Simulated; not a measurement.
**GeN2H6: geometry optimisation**

Aim: relax GeN2H6 at this level.

The runs use an electronic-structure code; RHF/def2-SVPD.

### 1 The starting structure

9 atoms, charge 0, spin multiplicity 1.

Atoms are counted from 1 here; the program's logs count them from 0.

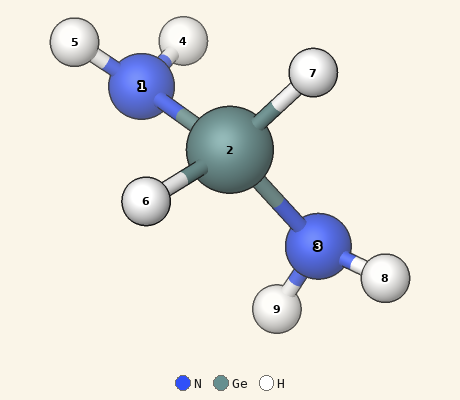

As it starts; nitrogen blue, germanium teal, hydrogen white; atoms are numbered from 1 in the order of the file.

Coordinates:

```mol
GeH6N2
  3D, bonds by distance, orders not assigned

  9  8  0  0  0  0  0  0  0  0999 V2000
   -1.1076    0.6439   -0.8502 N   0  0
    0.5430    0.2835   -0.0911 Ge  0  0
    0.1819   -1.1643    1.0052 N   0  0
   -1.4870   -0.1046   -1.4358 H   0  0
   -1.1908    1.5361   -1.3437 H   0  0
    0.9559    1.6187    0.5959 H   0  0
    1.6746   -0.2149   -1.0379 H   0  0
    0.9953   -1.6640    1.3733 H   0  0
   -0.4767   -0.9807    1.7669 H   0  0
  1  2  8  0
  1  4  8  0
  1  5  8  0
  2  3  8  0
  2  6  8  0
  2  7  8  0
  3  8  8  0
  3  9  8  0
M  END
```

### 2 Relaxation

Contents of input.yaml:

```yaml
crystal:
  periodic: [false, false, false]
  atoms:
    - { symbol: "N", position_ang: [-1.107632, 0.643879, -0.850213] }
    - { symbol: Ge, position_ang: [0.542993, 0.283476, -0.091057] }
    - { symbol: "N", position_ang: [0.181892, -1.164326, 1.005227] }
    - { symbol: H, position_ang: [-1.487048, -0.104567, -1.435795] }
    - { symbol: H, position_ang: [-1.19079, 1.53612, -1.343677] }
    - { symbol: H, position_ang: [0.955927, 1.618669, 0.595929] }
    - { symbol: H, position_ang: [1.674561, -0.214936, -1.037886] }
    - { symbol: H, position_ang: [0.995294, -1.66401, 1.373341] }
    - { symbol: H, position_ang: [-0.476698, -0.980706, 1.766932] }
basis:
  gaussian: { orbitals: def2-SVPD }
hamiltonian:
  xc: hf
output:
  forces: true
relax:
  f_tol: 0.003
  max_steps: 120
```

The run is started by

```sh
$ dft run input.yaml --threads 1 --pin off --max-ram 2560MiB --backend cpu --events-out ev --progress --plain --runs-dir out
```

Output:

```text
Warning: RAYON_NUM_THREADS=1 ignored (pool sized by the plan → 1); use --threads N
The last accepted step is kept in <dir> (removed where the run ends without a failure and the disk answers)
Engine: dft, x86_64-unknown-linux-gnu
Functional definition: HF
  exchange = exact_x
  correlation = 0
1326 factors; integrals over basis functions are off by at most 2.6e-4 eV
mean field evaluation 1: about -59519.8436 eV, gradient 3.9e1 eV
mean field evaluation 2: about -59519.8775 eV, gradient 3.9e1 eV
mean field evaluation 4: about -59523.2683 eV, gradient 2.7e0 eV
mean field evaluation 8: about -59523.2975 eV, gradient 1.8e-1 eV
mean field -59523.29758031 eV, -2187.4408397362 hartree, gradient 2.6e-5 eV, S^2 0.000000; 0 other end points of the search recorded, 0 dependent functions left out
the calculation of the forces begins
reference -59523.29758031 eV, -2187.4408397362 hartree; 26, 26 occupied and 100, 100 virtual orbitals, 1326 factors
relax step   1: F+E_penalty+E_count = -59523.29758031 eV  Δ(F+E_penalty+E_count) = +0.000e0 eV  max|allowed force component| = 9.461e-1 eV/Å  Δτ_max = 0.0000 Å  (32 SCF iters, accepted)
these checks for a lower state are left out or cut short: starts, cluster_reference, orbital_swaps, neighbouring_geometries, increment
1326 factors; integrals over basis functions are off by at most 2.7e-4 eV
mean field evaluation 16: about -59523.3696 eV, gradient 1.9e-4 eV
mean field -59523.36964577 eV, -2187.4434880930 hartree, gradient 1.5e-5 eV, S^2 0.000000; 0 other end points of the search recorded, 0 dependent functions left out
the calculation of the forces begins
reference -59523.36964577 eV, -2187.4434880930 hartree; 26, 26 occupied and 100, 100 virtual orbitals, 1326 factors
relax step   2: F+E_penalty+E_count = -59523.36964577 eV  Δ(F+E_penalty+E_count) = -7.207e-2 eV  max|allowed force component| = 2.128e-1 eV/Å  Δτ_max = 0.0554 Å  (30 SCF iters, accepted)
these checks for a lower state are left out or cut short: starts, cluster_reference, orbital_swaps, neighbouring_geometries, increment
1326 factors; integrals over basis functions are off by at most 2.8e-4 eV
mean field -59523.37891823 eV, -2187.4438288498 hartree, gradient 8.9e-6 eV, S^2 0.000000; 0 other end points of the search recorded, 0 dependent functions left out
the calculation of the forces begins
reference -59523.37891823 eV, -2187.4438288498 hartree; 26, 26 occupied and 100, 100 virtual orbitals, 1326 factors
relax step   3: F+E_penalty+E_count = -59523.37891823 eV  Δ(F+E_penalty+E_count) = -9.272e-3 eV  max|allowed force component| = 9.146e-2 eV/Å  Δτ_max = 0.0215 Å  (32 SCF iters, accepted)
these checks for a lower state are left out or cut short: starts, cluster_reference, orbital_swaps, neighbouring_geometries, increment
1326 factors; integrals over basis functions are off by at most 2.8e-4 eV
mean field evaluation 32: about -59523.3818 eV, gradient 9.2e-6 eV
mean field -59523.38183480 eV, -2187.4439360314 hartree, gradient 9.4e-6 eV, S^2 0.000000; 0 other end points of the search recorded, 0 dependent functions left out
the calculation of the forces begins
reference -59523.38183480 eV, -2187.4439360314 hartree; 26, 26 occupied and 100, 100 virtual orbitals, 1326 factors
relax step   4: F+E_penalty+E_count = -59523.38183480 eV  Δ(F+E_penalty+E_count) = -2.917e-3 eV  max|allowed force component| = 3.982e-2 eV/Å  Δτ_max = 0.0146 Å  (32 SCF iters, accepted)
these checks for a lower state are left out or cut short: starts, cluster_reference, orbital_swaps, neighbouring_geometries, increment
1326 factors; integrals over basis functions are off by at most 2.9e-4 eV
mean field -59523.38343797 eV, -2187.4439949468 hartree, gradient 8.6e-6 eV, S^2 0.000000; 0 other end points of the search recorded, 0 dependent functions left out
the calculation of the forces begins
reference -59523.38343797 eV, -2187.4439949468 hartree; 26, 26 occupied and 100, 100 virtual orbitals, 1326 factors
relax step   5: F+E_penalty+E_count = -59523.38343797 eV  Δ(F+E_penalty+E_count) = -1.603e-3 eV  max|allowed force component| = 3.652e-2 eV/Å  Δτ_max = 0.0203 Å  (32 SCF iters, accepted)
these checks for a lower state are left out or cut short: starts, cluster_reference, orbital_swaps, neighbouring_geometries, increment
1326 factors; integrals over basis functions are off by at most 2.9e-4 eV
mean field -59523.38351538 eV, -2187.4439977916 hartree, gradient 9.4e-6 eV, S^2 0.000000; 0 other end points of the search recorded, 0 dependent functions left out
the calculation of the forces begins
reference -59523.38351538 eV, -2187.4439977916 hartree; 26, 26 occupied and 100, 100 virtual orbitals, 1326 factors
relax step   6: F+E_penalty+E_count = -59523.38351538 eV  Δ(F+E_penalty+E_count) = -7.741e-5 eV  max|allowed force component| = 4.107e-2 eV/Å  Δτ_max = 0.0184 Å  (32 SCF iters, accepted)
these checks for a lower state are left out or cut short: starts, cluster_reference, orbital_swaps, neighbouring_geometries, increment
1326 factors; integrals over basis functions are off by at most 2.9e-4 eV
mean field -59523.38367090 eV, -2187.4440035070 hartree, gradient 9.8e-6 eV, S^2 0.000000; 0 other end points of the search recorded, 0 dependent functions left out
the calculation of the forces begins
reference -59523.38367090 eV, -2187.4440035070 hartree; 26, 26 occupied and 100, 100 virtual orbitals, 1326 factors
relax step   7: F+E_penalty+E_count = -59523.38367090 eV  Δ(F+E_penalty+E_count) = -1.555e-4 eV  max|allowed force component| = 1.120e-2 eV/Å  Δτ_max = 0.0067 Å  (25 SCF iters, accepted)
these checks for a lower state are left out or cut short: starts, cluster_reference, orbital_swaps, neighbouring_geometries, increment
1326 factors; integrals over basis functions are off by at most 2.9e-4 eV
mean field -59523.38368407 eV, -2187.4440039910 hartree, gradient 1.5e-5 eV, S^2 0.000000; 0 other end points of the search recorded, 0 dependent functions left out
the calculation of the forces begins
reference -59523.38368407 eV, -2187.4440039910 hartree; 26, 26 occupied and 100, 100 virtual orbitals, 1326 factors
relax step   8: F+E_penalty+E_count = -59523.38368407 eV  Δ(F+E_penalty+E_count) = -1.317e-5 eV  max|allowed force component| = 1.341e-3 eV/Å  Δτ_max = 0.0033 Å  (24 SCF iters, accepted)
1326 factors; integrals over basis functions are off by at most 2.9e-4 eV
mean field evaluation 64: about -59522.2901 eV, gradient 2.3e1 eV
mean field -59523.38368407 eV, -2187.4440039910 hartree, gradient 1.5e-5 eV, S^2 0.000000; 1 other end points of the search recorded, 0 dependent functions left out
the calculation of the forces begins
reference -59523.38368407 eV, -2187.4440039910 hartree; 26, 26 occupied and 100, 100 virtual orbitals, 1326 factors
Total energy: -59523.38368407 eV, -2187.4440039910 hartree
Atom 0 at    -1.061212     0.638516    -0.890216 Å, force    -0.000733     0.001183    -0.000575 eV/Å
Atom 1 at     0.539096     0.281287    -0.090638 Å, force     0.001341     0.000602    -0.000286 eV/Å
Atom 2 at     0.212214    -1.118937     1.032055 Å, force     0.000588    -0.001094     0.000624 eV/Å
Atom 3 at    -1.516880    -0.093228    -1.397826 Å, force    -0.000078    -0.000347     0.000275 eV/Å
Atom 4 at    -1.198827     1.521532    -1.338039 Å, force     0.000025    -0.000609     0.000160 eV/Å
Atom 5 at     0.965159     1.595757     0.587050 Å, force    -0.000246     0.000022     0.000310 eV/Å
Atom 6 at     1.663066    -0.194329    -1.028243 Å, force    -0.000113    -0.000207    -0.000208 eV/Å
Atom 7 at     0.978663    -1.661630     1.374457 Å, force    -0.000520     0.000348    -0.000046 eV/Å
Atom 8 at    -0.492781    -1.015369     1.734201 Å, force    -0.000264     0.000103    -0.000256 eV/Å
Dipole moment:     0.052893     0.028626    -0.008872 e Å
```

It took 43 s on 1 thread of Intel Xeon Platinum 8259CL at 2.50GHz (Skylake/Cascade Lake), shared host; peak memory 0.3 GiB.

Relaxation path:

```tsv
step	energy from step 1 (eV)	largest force component (eV/Å)
1	0.0000	0.9461
2	-0.0721	0.2128
3	-0.0813	0.0915
4	-0.0843	0.0398
5	-0.0859	0.0365
6	-0.0859	0.0411
7	-0.0861	0.0112
8	-0.0861	0.0013
```

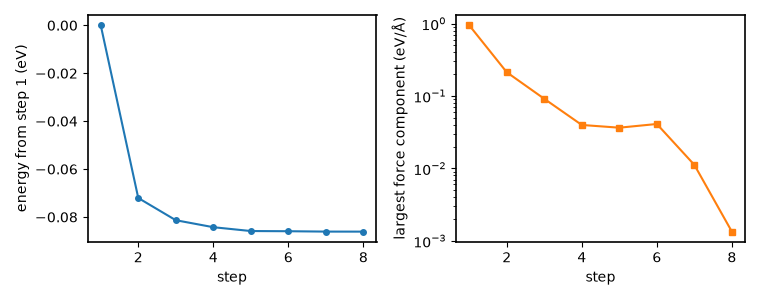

Energy and force, step by step.

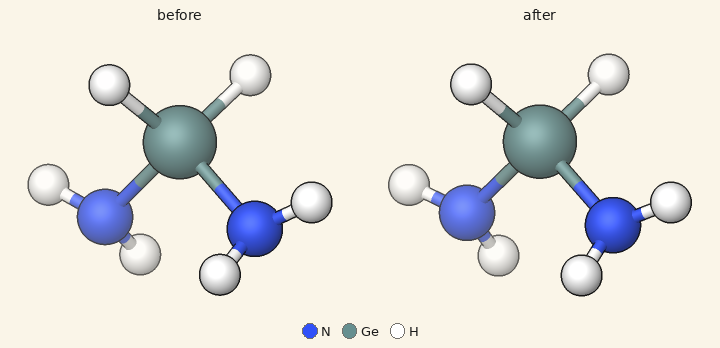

The geometry before (left) and after (right).

Bond lengths before and after, largest changes first:

```tsv
bond	before (Å)	after (Å)	change (Å)
N1–Ge2	1.852	1.824	-0.028
Ge2–N3	1.852	1.824	-0.027
N3–H8	1.023	1.000	-0.024
N1–H5	1.023	1.000	-0.023
N3–H9	1.024	1.000	-0.023
N1–H4	1.023	1.000	-0.023
Ge2–H7	1.557	1.539	-0.018
Ge2–H6	1.557	1.539	-0.018
```

### 3 Outcome

```
             quantity      value
        energy gained  0.0861 eV
root mean square move    0.040 Å
        dipole moment     0.29 D
```

Bond lengths: N1–Ge2 1.824 Å, N1–H4 1.000 Å, N1–H5 1.000 Å, Ge2–N3 1.824 Å, Ge2–H6 1.539 Å, Ge2–H7 1.539 Å, N3–H8 1.000 Å, N3–H9 1.000 Å. Angles: Ge2–N1–H4 118.6°, Ge2–N1–H5 119.3°, H4–N1–H5 110.9°, N1–Ge2–N3 105.2°, N1–Ge2–H6 105.6°, N1–Ge2–H7 115.7°, N3–Ge2–H6 115.7°, N3–Ge2–H7 105.6°, H6–Ge2–H7 109.3°, Ge2–N3–H8 119.3°, Ge2–N3–H9 118.6°, H8–N3–H9 110.9°. No frequencies were computed here.
